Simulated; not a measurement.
**C3H6O (SMILES CC(C)=O): density, localisation and related maps**

Input file:

```
crystal:
  periodic: [false, false, false]
  atoms:
    - {symbol: C, position_ang: [-0.763494, 0.843730, -0.605477]}
    - {symbol: C, position_ang: [0.498045, 0.046709, -0.400593]}
    - {symbol: C, position_ang: [0.525133, -0.866202, 0.797142]}
    - {symbol: O, position_ang: [1.435022, 0.134763, -1.154115]}
    - {symbol: H, position_ang: [-1.637345, 0.186549, -0.611308]}
    - {symbol: H, position_ang: [-0.898528, 1.540773, 0.227049]}
    - {symbol: H, position_ang: [-0.707841, 1.399416, -1.539552]}
    - {symbol: H, position_ang: [-0.233860, -1.646081, 0.683632]}
    - {symbol: H, position_ang: [1.506749, -1.325622, 0.895784]}
    - {symbol: H, position_ang: [0.276109, -0.314035, 1.707448]}
basis:
  gaussian: {orbitals: def2-TZVPP}
hamiltonian: {xc: pbe0, dispersion: d4}
output: {orbitals: {seedname: orbitals}}
```

Command:

```sh
dft run in.yaml --threads 2 --pin off --events-out ev --progress --plain --max-ram 32768MiB --backend cuda --devices 0, --max-vram 18GiB
```

Geometry: PBE0-D4/def2-TZVP.

All numbers below come from an electronic-structure code, RKS PBE0-D4/def2-TZVPP.

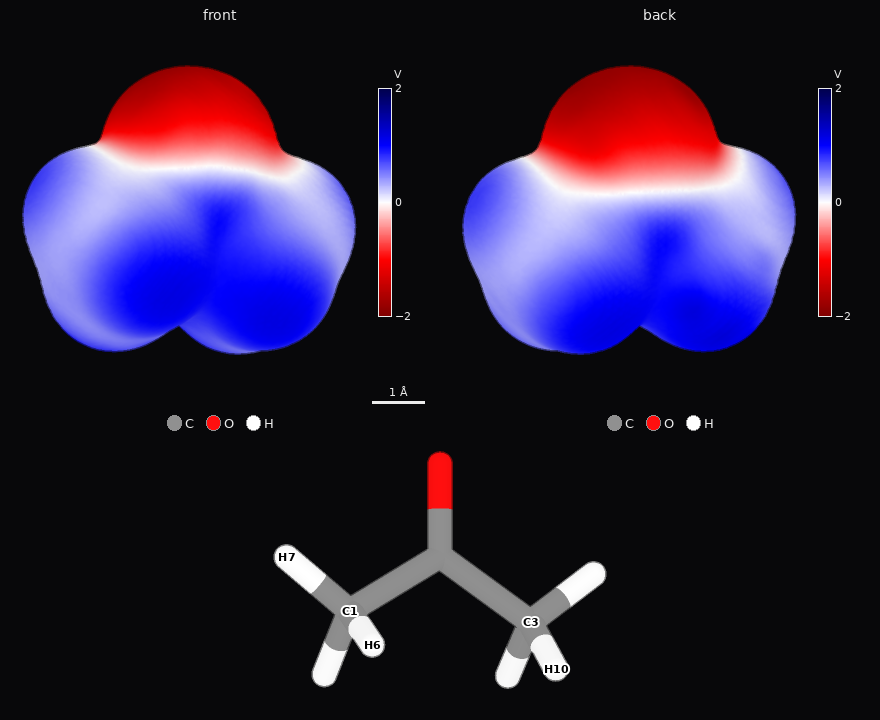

Figure 1. The molecular electrostatic potential painted on the density surface at 0.002 e/bohr³, seen from the front and from behind; the colour scale runs from red (negative) to blue (positive). The bare structure is drawn below in the same view.

**Where is the surface potential most negative and most positive?**

The most negative region (about −1.8 V, or −42 kcal/mol for a unit charge) lies over O4, the most positive (about +1.2 V, or +28 kcal/mol for a unit charge) over H5, H6, H8 and H10. O4 is a likely acceptor of a hydrogen bond.

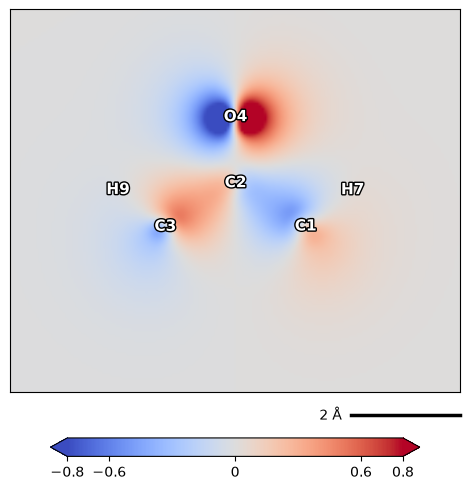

Figure 2. The HOMO on the plane of atoms C2, C3 and H9 (values in Å⁻³ᐟ²; the overall sign is arbitrary).

**Describe this orbital and give its energy.**

Its weight (Hirshfeld) is mainly on O4 (about 60 %), C2 (about 10 %), C1 (about 10 %) and C3 (about 10 %). Its energy is −7.22 eV.

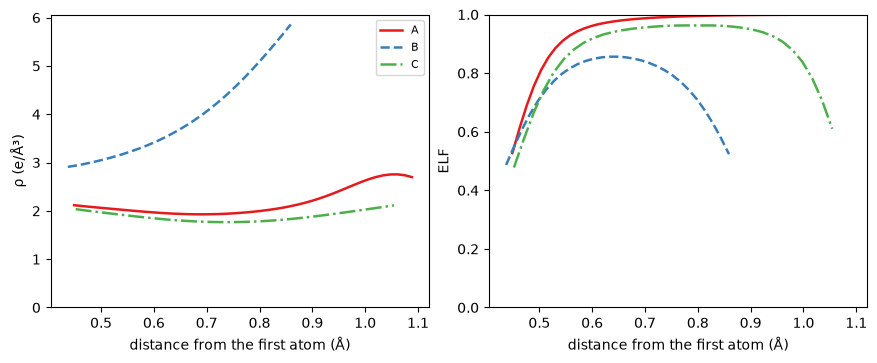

Figure 3. Electron density and ELF along straight lines between neighbouring atoms. The curves leave out the atomic cores.

**Which curve belongs to which contact (C–C, C–H and C–O)? The first atom named is at distance zero.**

Curve A: C–H (1.09 Å): ρ is about 2 e/Å³ halfway; the ELF climbs to about 1 towards the hydrogen, as it does in any bond to H: a covalent bond by its length. Curve B: C–O (1.21 Å): ρ is about 3.4 e/Å³ halfway; the ELF peaks at about 0.85 between the atoms (a multiple bond). Curve C: C–C (1.51 Å): ρ at the midpoint is about 1.8 e/Å³; the ELF peaks at about 0.95 between the atoms: a shared electron pair.

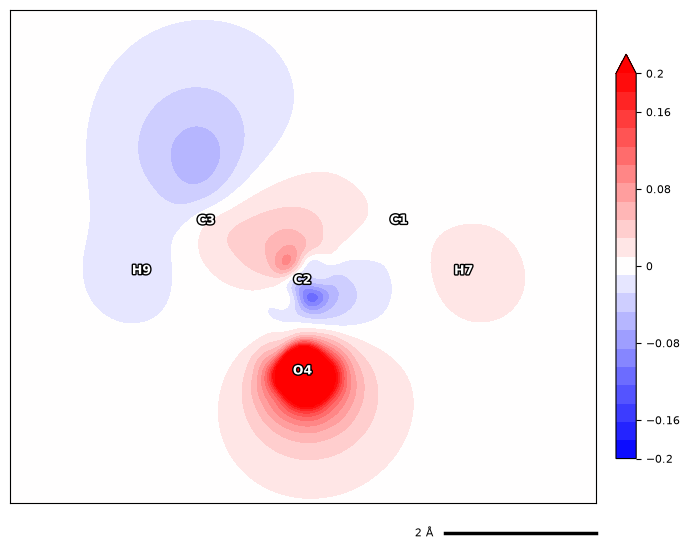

Figure 4. One frontier orbital on the plane of atoms C2, C1 and H7 (values in Å⁻³ᐟ²; the overall sign is arbitrary).

**Which orbital is it: HOMO or LUMO?**

The LUMO, at −0.32 eV. Its weight (Hirshfeld) is mainly on C2 (about 40 %) and O4 (about 30 %); π-antibonding (π*) across C2–O4.

Run time: a run of the PBE0-D4/def2-TZVPP single point behind this (10 atoms in its input) took 3.1 s (wall time) on 2 threads (processor not recorded). The program was a development build.
